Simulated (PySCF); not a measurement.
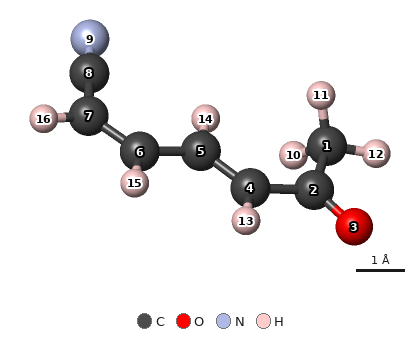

Figure 1. The input geometry (ball-and-stick view, seen at a tilt; atoms are numbered from 1 in the order of the input). Bond lengths as drawn: C–C 1.35 to 1.51 Å, C–H 1.09 to 1.10 Å, C–N 1.16 Å and C–O 1.21 Å.

## C₇H₇NO: NMR shielding calculation

- system: C₇H₇NO
- method: GIAO PBE0/pcSseg-1 NMR shielding, non-relativistic, IEF-PCM chloroform (PySCF 2.14.0)

The geometry comes from this level: PBE0-D3(BJ)/def2-SVP. Figures and captions count atoms from 1; the log counts them from 0 in places.

The program's output
```
coarse grid: 14096 points
cycle   1  E = -400.1736936925  dE =  1.280e+00  |g| = 8.241e-01  |ddm| = 3.831e+00
cycle   2  E = -399.7721780342  dE =  4.015e-01  |g| = 1.637e+00  |ddm| = 2.600e+00
cycle   3  E = -400.3096563227  dE = -5.375e-01  |g| = 1.422e-01  |ddm| = 1.967e+00
cycle   4  E = -400.3137940758  dE = -4.138e-03  |g| = 6.646e-02  |ddm| = 1.461e-01
cycle   5  E = -400.3145188560  dE = -7.248e-04  |g| = 3.864e-02  |ddm| = 6.542e-02
cycle   6  E = -400.3148205221  dE = -3.017e-04  |g| = 5.629e-03  |ddm| = 2.991e-02
cycle   7  E = -400.3148268909  dE = -6.369e-06  |g| = 2.327e-03  |ddm| = 5.387e-03
final grid: 138264 points
cycle   8  E = -400.3787813620  dE = -2.362e-05  |g| = 1.349e-02  |ddm| = 4.726e-02
cycle   9  E = -400.3786924190  dE =  8.894e-05  |g| = 2.539e-02  |ddm| = 3.289e-02
cycle  10  E = -400.3788182888  dE = -1.259e-04  |g| = 2.027e-03  |ddm| = 2.280e-02
cycle  11  E = -400.3788191507  dE = -8.619e-07  |g| = 3.750e-04  |ddm| = 1.627e-03
cycle  12  E = -400.3788191734  dE = -2.275e-08  |g| = 2.351e-04  |ddm| = 4.700e-04
cycle  13  E = -400.3788191848  dE = -1.138e-08  |g| = 7.354e-05  |ddm| = 2.021e-04
cycle  14  E = -400.3788191859  dE = -1.090e-09  |g| = 2.459e-05  |ddm| = 5.913e-05
cycle  15  E = -400.3788191860  dE = -1.315e-10  |g| = 5.138e-06  |ddm| = 1.975e-05
```

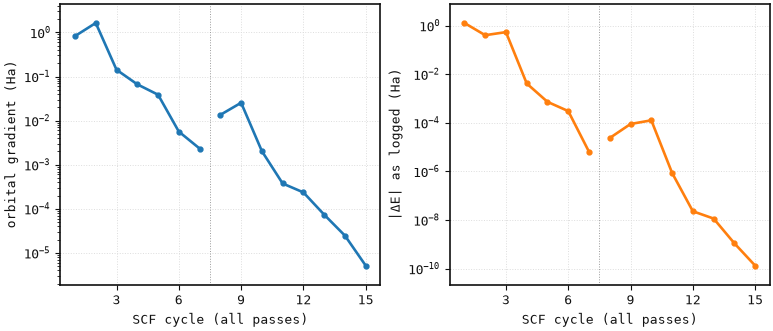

Figure 2. Convergence of the self-consistent field: orbital gradient and size of the energy change against the SCF cycle. The dotted line marks the change from a coarse to the final integration grid. The first 7 cycles use a coarse grid, the final grid takes over at cycle 8, and the field converges after 15 cycles in all.

```
converged SCF energy = -400.3788191860

GIAO shielding tensors (ppm)
atom      isotropic    diamagn.    paramagn.     s11        s22        s33       span
  0 C      156.761     252.762     -96.001    137.015    144.897    188.369     51.354
  1 C      -20.368     249.590    -269.957   -104.423    -57.203    100.523    204.946
  2 O     -354.789     398.685    -753.475   -983.377   -396.957    315.966   1299.343
  3 C       38.206     256.577    -218.372    -53.900     47.734    120.783    174.683
  4 C       38.734     261.068    -222.334    -70.138     30.334    156.005    226.144
  5 C       23.973     253.700    -229.727   -100.809     18.565    154.163    254.972
  6 C       73.981     254.415    -180.434    -22.005     89.856    154.092    176.097
  7 C       60.932     260.848    -199.916    -55.192    -54.058    292.047    347.239
  8 N      -56.586     341.272    -397.858   -205.417   -174.943    210.602    416.018
  9 H       28.463      30.081      -1.618     24.882     28.757     31.751      6.868
 10 H       28.515      32.179      -3.664     25.001     28.739     31.806      6.806
 11 H       29.175      27.737       1.438     25.834     27.663     34.029      8.195
 12 H       24.998      33.665      -8.667     22.466     23.407     29.121      6.656
 13 H       23.641      37.265     -13.624     20.071     21.460     29.392      9.321
 14 H       23.923      30.680      -6.756     21.664     22.684     27.422      5.759
 15 H       25.501      24.965       0.536     22.168     26.389     27.946      5.778
```

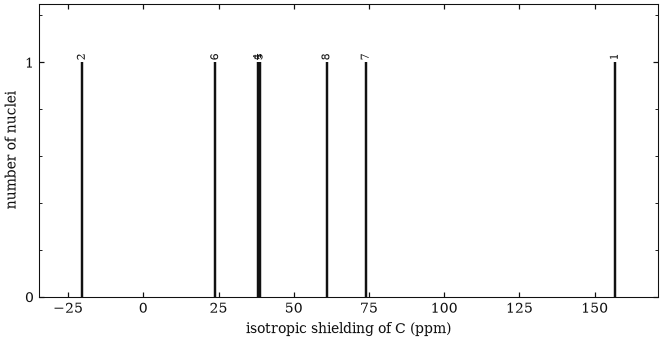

Figure 3. Isotropic shieldings of the carbon nuclei in this fixed geometry, labelled by atom number; shielding grows to the right, so chemical shift grows to the left. The least shielded is C2 (−20.4 ppm), the most shielded C1 (156.8 ppm).

This output came from the following input.

The input
```
{"job": {"xc": "PBE0", "basis": "pcSseg-1", "solvent": "chloroform", "kind": "nmr", "pop": false}, "charge": 0, "multiplicity": 1}
C     -2.377860     0.885667     0.090708
C     -2.089159    -0.577856    -0.129700
O     -2.916203    -1.332222    -0.595477
C     -0.752544    -1.110116     0.232214
C      0.247431    -0.399232     0.790575
C      1.528146    -0.975351     1.126488
C      2.547257    -0.301539     1.706552
C      2.463144     1.074712     2.062299
N      2.392069     2.195423     2.356593
H     -2.272702     1.152894     1.153582
H     -1.674323     1.514774    -0.476584
H     -3.402592     1.096133    -0.237922
H     -0.626992    -2.175232     0.010606
H      0.110086     0.664695     1.013321
H      1.679733    -2.033631     0.893911
H      3.490980    -0.805409     1.931061
```

The first line tells a small driver script what to run in PySCF; the rest is the geometry in Å.

Launched with:
```bash
OMP_NUM_THREADS=1 python <driver script> task.json out
```

Summary

```json
{"quantity": "outcome", "value": "converged"}
{"quantity": "total energy", "value": "−400.378819 hartree"}
{"quantity": "HOMO", "value": "−7.61 eV"}
{"quantity": "LUMO", "value": "−2.85 eV"}
{"quantity": "dipole moment", "value": "3.12 D"}
{"quantity": "isotropic shielding, C", "value": "−20.4 to 156.8 ppm"}
{"quantity": "isotropic shielding, O", "value": "−354.8 ppm"}
{"quantity": "isotropic shielding, N", "value": "−56.6 ppm"}
{"quantity": "isotropic shielding, H", "value": "23.6 to 29.2 ppm"}
{"quantity": "hardware", "value": "1 CPU thread, shared host"}
{"quantity": "wall time", "value": "70 s"}
{"quantity": "peak memory", "value": "1.1 GiB"}
```

Hardware used: one thread of Intel Xeon at 2.5 GHz. The machine was shared with other jobs.
